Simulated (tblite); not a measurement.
Geometry relaxation, with input and output: C2H8GeO2 (part 1 of 3)

- system: C2H8GeO2, SMILES C[O][GeH2][CH2]O
- method: IPEA1-xTB, R-SCC (tblite 0.8.0)

The geometry: force field.

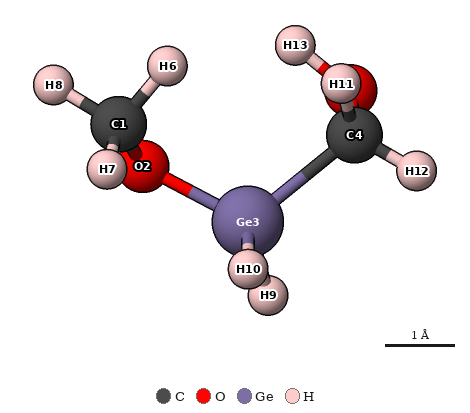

Fig. 1: The structure as given in the input (ball-and-stick view, seen at a tilt; atoms are numbered from 1 in the order of the input). Sticks mark near contacts. Bond lengths as drawn: C–Ge 2.01 Å, C–H 1.07 to 1.16 Å, C–O 1.37 to 1.40 Å, Ge–H 1.52 to 1.58 Å, Ge–O 1.77 Å and H–O 1.05 Å.

**Summary**

```tsv
quantity	value
outcome	converged
total energy	−21.042838 hartree
basis functions	45
largest force	0.002 eV/Å
HOMO	−12.33 eV
LUMO	−6.96 eV
dipole moment	4.93 D
hardware	1 thread of Arm Neoverse V1, 24 GiB of memory available, shared host
wall time	2.2 s
peak memory	0.088 GiB
```

**The input (run.py)**
```python
"""IPEA1-xTB geometry optimisation"""
import json
import numpy as np
from tblite.interface import Calculator
from scipy.optimize import minimize

symbols = ["C", "O", "Ge", "C", "O", "H", "H", "H", "H", "H", "H", "H", "H"]
numbers = np.array([6, 8, 32, 6, 8, 1, 1, 1, 1, 1, 1, 1, 1])
positions = np.array([  # bohr
    [-3.536244, -0.435393, 0.596020],
    [-2.162414, -1.295974, -1.423909],
    [0.914627, -1.868561, -0.247176],
    [2.961390, 1.325265, 0.058393],
    [2.905076, 2.507667, -2.314915],
    [-2.864447, 1.501954, 1.288226],
    [-3.736555, -1.752343, 2.136146],
    [-5.490221, 0.049889, -0.155147],
    [2.409212, -3.598039, -1.999519],
    [0.851511, -3.170394, 2.446061],
    [1.890482, 2.534879, 1.545796],
    [4.815778, 0.905368, 0.719986],
    [1.080545, 3.230298, -2.622373],
])

calc = Calculator("IPEA1-xTB", numbers, positions, charge=0, uhf=0)
calc.set("verbosity", 0)
calc.set("accuracy", 0.01)
last, frames, energies, grads = [None], [], [], []

def fun(x):
    calc.update(x.reshape(-1, 3))
    last[0] = calc.singlepoint(last[0])
    return float(last[0].get('energy')), last[0].get('gradient').ravel()

def show(x):
    e, g = fun(x)
    frames.append(x.reshape(-1, 3).tolist())
    energies.append(e)
    grads.append(g.reshape(-1, 3).tolist())
    print(f"{len(energies) - 1:4d} {e:16.9f} {np.abs(g).max():12.3e} {np.linalg.norm(g):12.3e}")

print("step      energy/Eh       max grad     grad norm")
show(positions.ravel())
opt = minimize(fun, positions.ravel(), jac=True, method="BFGS", callback=show, options={"gtol": 3e-05, "maxiter": 500})
print("converged:", opt.success, "-", opt.message)
fun(opt.x)
result = last[0]
final = opt.x.reshape(-1, 3)
print("final geometry (angstrom)")
for s, p in zip(symbols, final * 0.529177210903):
    print(f"{s:<2} {p[0]:12.6f} {p[1]:12.6f} {p[2]:12.6f}")
print(f"Energy: {result.get('energy') * 627.5095:.8f} kcal/mol")
eps = np.atleast_2d(result.get("orbital-energies")) * 27.211386
occ = np.atleast_2d(result.get("orbital-occupations"))
filled = occ.sum(axis=0) if eps.shape[0] == 1 else occ[0]
homo = np.nonzero(filled > 0.5)[0].max()
print("  MO   occupation   energy/eV")
for i in range(max(0, homo - 4), min(eps.shape[1], homo + 5)):
    print(f"{i + 1:4d} {filled[i]:10.4f} {eps[0, i]:12.4f}")
mu = result.get("dipole") * 2.541746
print(f"|mu|: {np.linalg.norm(mu):.4f} D, components " + " ".join(f"{c:.4f}" for c in mu))
q = result.get("charges")
print("Charges:", " ".join(f"{s}{i + 1}={c:+.4f}" for i, (s, c) in enumerate(zip(symbols, q))))
out = {k: np.asarray(result.get(k)).tolist() for k in ("energy", "gradient", "charges", "dipole", "orbital-energies", "orbital-occupations")}
out.update(symbols=symbols, positions=(positions * 0.529177210903).tolist(), final=final.tolist(), frames=frames, step_energies=energies, grads=grads, success=bool(opt.success))
json.dump(out, open("results.json", "w"))
```

Run as:
```bash
python run.py
```

**Output**
```
step      energy/Eh       max grad     grad norm
   0    -21.006247334    7.320e-02    1.762e-01
   1    -21.025396396    2.561e-02    5.561e-02
   2    -21.028464657    1.336e-02    3.848e-02
   3    -21.030404872    9.088e-03    2.821e-02
   4    -21.031338775    7.607e-03    1.968e-02
   5    -21.031844793    7.285e-03    1.636e-02
   6    -21.032315145    7.034e-03    1.574e-02
   7    -21.032691359    6.374e-03    1.500e-02
   8    -21.033061000    4.641e-03    1.410e-02
   9    -21.033402830    4.518e-03    1.356e-02
  10    -21.033709964    3.823e-03    1.249e-02
  11    -21.033949847    4.549e-03    1.098e-02
  12    -21.034146507    4.665e-03    1.014e-02
  13    -21.034330637    4.030e-03    9.844e-03
  14    -21.034497657    3.542e-03    9.194e-03
  15    -21.034631737    2.852e-03    8.377e-03
  16    -21.034751280    2.934e-03    8.246e-03
  17    -21.034881819    3.507e-03    8.800e-03
  18    -21.035025536    3.126e-03    9.226e-03
  19    -21.035169943    3.966e-03    9.023e-03
  20    -21.035309223    3.856e-03    8.540e-03
  21    -21.035439202    2.994e-03    8.181e-03
  22    -21.035552836    3.453e-03    7.752e-03
  23    -21.035649667    2.734e-03    6.850e-03
  24    -21.035723949    2.823e-03    5.683e-03
  25    -21.035774662    2.345e-03    4.840e-03
  26    -21.035812607    1.880e-03    4.172e-03
  27    -21.035840410    1.440e-03    3.368e-03
  28    -21.035857170    1.364e-03    2.551e-03
  29    -21.035866763    9.453e-04    2.018e-03
  30    -21.035873373    8.221e-04    1.887e-03
  31    -21.035880287    9.993e-04    2.065e-03
  32    -21.035889438    1.198e-03    2.412e-03
  33    -21.035901320    1.606e-03    2.681e-03
  34    -21.035914751    1.424e-03    2.673e-03
  35    -21.035927648    8.271e-04    2.486e-03
  36    -21.035938967    8.135e-04    2.364e-03
  37    -21.035949124    7.939e-04    2.274e-03
  38    -21.035958524    8.301e-04    2.015e-03
  39    -21.035965855    6.389e-04    1.575e-03
  40    -21.035970180    5.137e-04    1.255e-03
  41    -21.035972730    4.942e-04    1.173e-03
  42    -21.035975427    4.519e-04    1.203e-03
  43    -21.035979048    4.522e-04    1.263e-03
  44    -21.035982687    4.433e-04    1.205e-03
  45    -21.035985299    3.286e-04    1.051e-03
  46    -21.035987126    3.537e-04    9.860e-04
  47    -21.035989131    4.459e-04    1.067e-03
  48    -21.035992094    5.915e-04    1.275e-03
  49    -21.035996008    5.390e-04    1.438e-03
  50    -21.035999926    5.461e-04    1.397e-03
  51    -21.036003202    4.920e-04    1.319e-03
  52    -21.036006636    5.323e-04    1.436e-03
  53    -21.036011741    7.784e-04    1.799e-03
  54    -21.036019266    9.125e-04    2.175e-03
  55    -21.036027679    7.310e-04    2.112e-03
  56    -21.036034180    4.968e-04    1.604e-03
  57    -21.036038158    4.103e-04    1.306e-03
  58    -21.036041361    4.837e-04    1.364e-03
  59    -21.036045588    5.637e-04    1.541e-03
  60    -21.036050424    6.778e-04    1.559e-03
  61    -21.036054649    5.863e-04    1.429e-03
  62    -21.036058356    5.206e-04    1.430e-03
  63    -21.036062755    5.991e-04    1.647e-03
  64    -21.036068548    5.988e-04    1.925e-03
  65    -21.036075662    7.253e-04    1.995e-03
  66    -21.036082723    7.575e-04    1.882e-03
  67    -21.036089632    6.628e-04    1.830e-03
  68    -21.036098535    1.153e-03    2.620e-03
  69    -21.036113400    1.159e-03    3.264e-03
  70    -21.036125091    1.968e-03    4.659e-03
  71    -21.036142885    3.707e-03    7.551e-03
  72    -21.036172906    5.010e-03    1.001e-02
  73    -21.036227621    5.809e-03    1.165e-02
  74    -21.036327558    6.491e-03    1.321e-02
  75    -21.036503067    7.439e-03    1.565e-02
  76    -21.036785787    7.495e-03    1.712e-02
  77    -21.037076777    1.625e-02    2.957e-02
  78    -21.037358101    8.504e-03    1.962e-02
  79    -21.037776669    6.537e-03    1.844e-02
  80    -21.038427211    1.022e-02    2.041e-02
  81    -21.038791793    7.646e-03    2.179e-02
  82    -21.039126624    1.599e-02    3.212e-02
  83    -21.039494509    8.651e-03    1.734e-02
  84    -21.039878091    7.938e-03    1.422e-02
  85    -21.040411973    1.293e-02    1.924e-02
  86    -21.040771631    6.298e-03    1.479e-02
  87    -21.040966436    1.442e-02    2.232e-02
  88    -21.041263693    6.505e-03    1.302e-02
  89    -21.041624852    3.634e-03    1.115e-02
  90    -21.041895835    3.467e-03    1.112e-02
  91    -21.042216618    2.715e-03    8.728e-03
  92    -21.042336039    1.819e-03    5.339e-03
  93    -21.042386113    1.632e-03    4.878e-03
  94    -21.042416391    1.682e-03    4.350e-03
  95    -21.042448703    2.247e-03    5.684e-03
  96    -21.042488523    2.352e-03    4.568e-03
  97    -21.042525794    1.823e-03    3.478e-03
  98    -21.042559393    7.446e-04    1.668e-03
  99    -21.042563928    5.862e-04    1.379e-03
 100    -21.042567335    7.702e-04    1.253e-03
 101    -21.042569805    7.306e-04    1.232e-03
 102    -21.042573835    5.371e-04    1.280e-03
 103    -21.042579847    6.588e-04    1.456e-03
 104    -21.042585973    7.550e-04    1.724e-03
 105    -21.042593725    9.608e-04    2.028e-03
 106    -21.042606146    1.074e-03    2.449e-03
 107    -21.042625887    1.042e-03    3.001e-03
 108    -21.042655465    1.110e-03    3.585e-03
 109    -21.042689116    1.240e-03    3.428e-03
 110    -21.042716689    1.098e-03    2.563e-03
 111    -21.042728249    1.594e-03    2.689e-03
 112    -21.042737605    1.595e-03    2.790e-03
 113    -21.042752447    1.690e-03    3.201e-03
 114    -21.042774096    1.066e-03    2.889e-03
 115    -21.042790751    1.093e-03    2.736e-03
 116    -21.042795933    1.030e-03    2.828e-03
 117    -21.042803884    6.272e-04    1.886e-03
 118    -21.042810226    5.219e-04    1.367e-03
 119    -21.042814003    4.909e-04    1.372e-03
 120    -21.042819869    5.882e-04    1.310e-03
 121    -21.042824831    4.546e-04    9.358e-04
 122    -21.042826033    2.555e-04    5.644e-04
 123    -21.042826671    1.145e-04    3.125e-04
 124    -21.042827040    9.093e-05    2.555e-04
 125    -21.042827393    7.796e-05    2.276e-04
 126    -21.042827529    5.452e-05    1.554e-04
 127    -21.042827574    5.195e-05    1.241e-04
 128    -21.042827610    4.845e-05    1.341e-04
 129    -21.042827672    6.555e-05    1.702e-04
 130    -21.042827778    9.830e-05    2.238e-04
 131    -21.042827959    1.275e-04    2.849e-04
 132    -21.042828248    1.433e-04    3.441e-04
 133    -21.042828597    1.549e-04    3.754e-04
 134    -21.042828831    1.735e-04    3.605e-04
 135    -21.042829126    2.341e-04    3.942e-04
 136    -21.042829430    2.653e-04    4.838e-04
 137    -21.042829946    2.841e-04    6.103e-04
 138    -21.042830842    3.028e-04    7.527e-04
 139    -21.042832365    3.688e-04    8.860e-04
 140    -21.042834699    3.864e-04    9.346e-04
 141    -21.042836735    2.753e-04    7.079e-04
 142    -21.042837591    1.218e-04    3.224e-04
 143    -21.042837825    2.891e-05    7.140e-05
converged: True - Optimization terminated successfully.
final geometry (angstrom)
C     -2.049871    -0.220318     0.350241
O     -1.142048    -0.862711    -0.543761
Ge     0.593344    -1.063338    -0.064647
C      1.448984     0.711417     0.061276
O      1.184019     1.177268    -1.253218
H     -1.791939     0.836351     0.513109
H     -2.082961    -0.710271     1.334033
H     -3.046625    -0.267738    -0.093344
H      1.130829    -1.858254    -1.199361
H      0.703021    -1.893197     1.180121
H      0.993426     1.358929     0.833451
H      2.529410     0.695191     0.279076
H      1.550913     2.062072    -1.382376
Energy: -13204.58064233 kcal/mol
  MO   occupation   energy/eV
  12     2.0000     -13.9754
  13     2.0000     -13.4936
  14     2.0000     -13.0390
  15     2.0000     -12.8473
  16     2.0000     -12.3335
  17     0.0000      -6.9589
  18     0.0000      -6.2558
  19     0.0000      -6.1102
  20     0.0000      -4.9914
|mu|: 4.9268 D, components 1.4274 3.7383 2.8743
Charges: C1=+0.0482 O2=-0.2543 Ge3=-0.1537 C4=+0.0540 O5=-0.2878 H6=+0.0499 H7=+0.0545 H8=+0.0534 H9=+0.0342 H10=+0.0273 H11=+0.0699 H12=+0.0710 H13=+0.2334
```

**Trajectory as extended XYZ (Å, eV, eV/Å), 37 of the 144 frames kept, from step=0 to step=143**
```
13
Properties=species:S:1:pos:R:3:forces:R:3 step=0 energy=-571.60911
C    -1.8713   -0.2304    0.3154   -3.0084   3.5911  -0.1402
O    -1.1443   -0.6858   -0.7535    0.9747  -1.0172  -1.3587
Ge    0.4840   -0.9888   -0.1308    2.2519  -0.7700   1.1088
C     1.5671    0.7013    0.0309   -3.7639   0.3030   1.2105
O     1.5373    1.3270   -1.2250   -2.4594   1.5244  -0.9636
H    -1.5158    0.7948    0.6817   -0.1238  -1.3745   0.1036
H    -1.9773   -0.9273    1.1304    0.0337  -0.4005   0.7910
H    -2.9053    0.0264   -0.0821    1.0286  -0.5824   0.6718
H     1.2749   -1.9040   -1.0581   -0.5988   0.0987   0.2557
H     0.4506   -1.6777    1.2944   -0.1194   0.3286  -1.4041
H     1.0004    1.3414    0.8180    1.3524  -0.6929  -0.9393
H     2.5484    0.4791    0.3810    1.1877   0.3043   0.0470
H     0.5718    1.7094   -1.3877    3.2447  -1.3127   0.6175
13
Properties=species:S:1:pos:R:3:forces:R:3 step=4 energy=-572.29188
C    -1.9215   -0.1817    0.3063    0.0691  -0.1339  -0.1810
O    -1.1183   -0.7083   -0.7589    0.1693  -0.0511   0.3252
Ge    0.5606   -1.0170   -0.0936   -0.1291   0.1261  -0.2945
C     1.4975    0.6964    0.0486    0.1686   0.1534   0.0267
O     1.5161    1.3386   -1.2189    0.1118  -0.0867   0.0030
H    -1.5141    0.7636    0.6966   -0.0221   0.0007   0.0952
H    -1.9807   -0.9051    1.1357   -0.1633   0.1985   0.0673
H    -2.9203    0.0159   -0.0747   -0.1731  -0.0324  -0.0752
H     1.2513   -1.9089   -1.0533   -0.0147  -0.3013  -0.2114
H     0.4456   -1.6734    1.2366   -0.0381  -0.3911   0.1932
H     1.0394    1.3411    0.8107    0.0249   0.2056   0.2527
H     2.5367    0.5146    0.3584   -0.0123   0.2546  -0.1063
H     0.6282    1.6895   -1.3789    0.0090   0.0576  -0.0949
13
Properties=species:S:1:pos:R:3:forces:R:3 step=8 energy=-572.33875
C    -1.9307   -0.1810    0.2970   -0.0401   0.0196   0.1840
O    -1.0995   -0.7225   -0.7300   -0.2129  -0.0052  -0.0964
Ge    0.5761   -1.0217   -0.1025    0.1718  -0.1393   0.2387
C     1.4985    0.7168    0.0594    0.1054  -0.0179   0.0193
O     1.5234    1.3325   -1.2174   -0.0695   0.0447   0.0120
H    -1.5215    0.7556    0.7080   -0.1051   0.1211  -0.0983
H    -2.0078   -0.8736    1.1467   -0.1525  -0.0849   0.1071
H    -2.9372    0.0071   -0.0872    0.1983  -0.0219  -0.1300
H     1.2363   -1.9457   -1.0765   -0.1537   0.0781   0.0517
H     0.4429   -1.7218    1.2294    0.0939  -0.1135  -0.2036
H     1.0546    1.3665    0.8370    0.0096  -0.0093  -0.1073
H     2.5424    0.5592    0.3429    0.1905   0.0642   0.1196
H     0.6431    1.6940   -1.3922   -0.0357   0.0643  -0.0967
13
Properties=species:S:1:pos:R:3:forces:R:3 step=12 energy=-572.36829
C    -1.9401   -0.1818    0.3115   -0.0199   0.0008  -0.0508
O    -1.1041   -0.7345   -0.7084    0.2198  -0.0247   0.2399
Ge    0.5996   -1.0327   -0.0865   -0.0775   0.1728  -0.0503
C     1.5184    0.7294    0.0675    0.0056  -0.0745  -0.0776
O     1.5208    1.3334   -1.2161    0.0556  -0.0228  -0.0385
H    -1.5442    0.7698    0.7016   -0.0667   0.0154  -0.0271
H    -2.0516   -0.8627    1.1705   -0.0131   0.0150  -0.0430
H    -2.9254   -0.0005   -0.1170   -0.0732   0.0410  -0.0260
H     1.2035   -1.9618   -1.0886   -0.0431   0.1220   0.0128
H     0.4567   -1.7836    1.2045    0.1022  -0.1071   0.0361
H     1.0659    1.3816    0.8391   -0.0138  -0.1052  -0.1138
H     2.5727    0.6028    0.3496   -0.0830   0.0177   0.0054
H     0.6483    1.7060   -1.4132    0.0070  -0.0504   0.1329
13
Properties=species:S:1:pos:R:3:forces:R:3 step=16 energy=-572.38474
C    -1.9517   -0.1793    0.3164   -0.0461   0.0483  -0.0068
O    -1.0836   -0.7438   -0.6658   -0.1398   0.0432  -0.0930
Ge    0.6099   -1.0237   -0.0724    0.0958  -0.1498   0.0927
C     1.5326    0.7278    0.0598    0.0225   0.0682   0.0096
O     1.5270    1.3288   -1.2234    0.0075  -0.0848  -0.0584
H    -1.5707    0.7823    0.6939   -0.0476   0.0150   0.0648
H    -2.0817   -0.8529    1.1781   -0.0319   0.0817  -0.0126
H    -2.9261   -0.0004   -0.1409   -0.0231  -0.0390  -0.0278
H     1.1761   -1.9478   -1.0949    0.0499   0.0496  -0.1100
H     0.4870   -1.8337    1.1894    0.1509   0.0330   0.0534
H     1.0671    1.3744    0.8218   -0.1053   0.0336   0.0351
H     2.5822    0.6289    0.3559    0.0528  -0.0719  -0.0196
H     0.6524    1.7048   -1.4033    0.0145  -0.0271   0.0726
13
Properties=species:S:1:pos:R:3:forces:R:3 step=20 energy=-572.39992
C    -1.9733   -0.1668    0.3173    0.0147  -0.0211  -0.0050
O    -1.0786   -0.7447   -0.6331    0.0876   0.0415   0.0324
Ge    0.6334   -1.0351   -0.0490   -0.0312   0.0327  -0.1320
C     1.5499    0.7328    0.0565   -0.0534  -0.1983   0.1136
O     1.5331    1.3038   -1.2395   -0.0936  -0.0924   0.1653
H    -1.6100    0.7995    0.6987   -0.0276   0.0443  -0.0190
H    -2.1211   -0.8257    1.1841   -0.0629  -0.0004   0.0483
H    -2.9354   -0.0070   -0.1716   -0.0262   0.0055  -0.0082
H     1.1599   -1.9211   -1.1267    0.0464   0.0286  -0.0487
H     0.5537   -1.8817    1.1917    0.0979   0.0586   0.0345
H     1.0487    1.3719    0.8060    0.0909   0.0334  -0.0708
H     2.5997    0.6415    0.3582   -0.0395   0.0139   0.0070
H     0.6604    1.6979   -1.3779   -0.0031   0.0536  -0.1174
13
Properties=species:S:1:pos:R:3:forces:R:3 step=24 energy=-572.41121
C    -1.9878   -0.1584    0.3187   -0.0091   0.0121   0.0366
O    -1.0677   -0.7372   -0.6082   -0.0276  -0.0075   0.0587
Ge    0.6442   -1.0463   -0.0470   -0.0453  -0.0526   0.0231
C     1.5518    0.7127    0.0691   -0.0335   0.0823  -0.0455
O     1.5237    1.2708   -1.2348   -0.0030  -0.0362  -0.1249
H    -1.6420    0.8158    0.6986   -0.0237  -0.0010  -0.0521
H    -2.1553   -0.8058    1.1918   -0.0064  -0.0080  -0.0200
H    -2.9429   -0.0117   -0.1921    0.0651  -0.0064   0.0031
H     1.1592   -1.8959   -1.1580    0.0164   0.0120  -0.0068
H     0.6180   -1.8987    1.1967    0.0319   0.0427  -0.0695
H     1.0472    1.3746    0.7912    0.0542  -0.0086   0.1452
H     2.6056    0.6465    0.3626   -0.0461  -0.0244   0.0593
H     0.6668    1.6988   -1.3740    0.0269  -0.0044  -0.0072
```
